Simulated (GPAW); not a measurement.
# Bands of TlCl along high-symmetry lines

A single layer of TlCl with a hexagonal cell, 1.6 Å from its lowest to its highest nuclei; a = 3.901 Å in the plane. These bands were calculated in GPAW with the LDA functional (a plane-wave cutoff of 450 eV). Dots are the computed points. Zero is the top of the valence band.

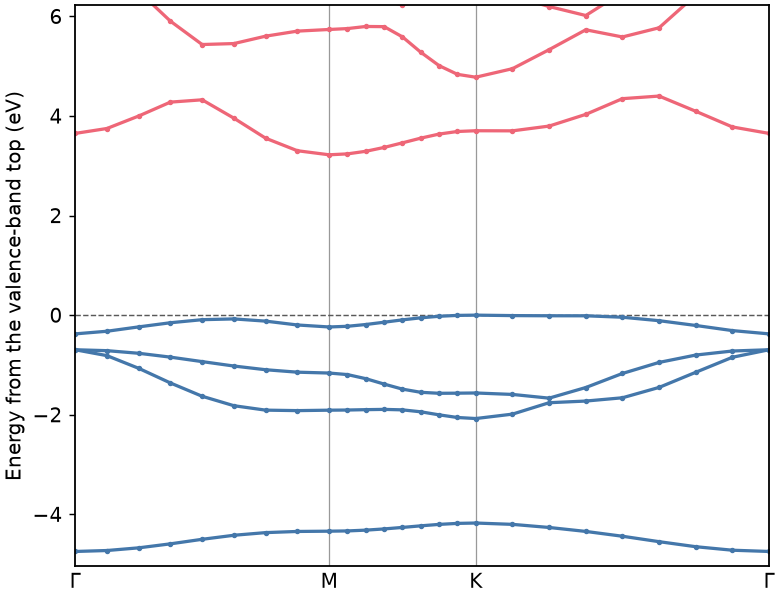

Along this path the valence-band top lies at K and the conduction-band bottom at M. That makes an indirect gap of 3.22 eV. Vertical transitions start at 3.46 eV, at M. The uppermost valence band stands alone and spans 0.4 eV. A gap of 0.3 eV parts them from the next set. LDA as a rule gives too small a gap, so the measured one is probably larger. Spin–orbit coupling is left out.

| point | highest filled (eV) | lowest empty (eV) | difference (eV) |
| --- | --- | --- | --- |
| Γ | −0.38 | 3.65 | 4.03 |
| M | −0.24 | 3.22 | 3.46 |
| K | 0.00 | 3.70 | 3.70 |

Measured cost of this study's runs, whether or not they are used above (GPAW, LDA, TlCl, 2 atoms, cutoff 450 eV), all on 4 MPI ranks of Intel Xeon Platinum 8488C (Sapphire Rapids), shared host:

| run | k-mesh | wall time |
| --- | --- | --- |
| SCF | 9×9×1 | 5.1 s |
| bands | – | 6.9 s |

Each time is that of one step. Some steps read the files of earlier runs, which need not all be listed here.
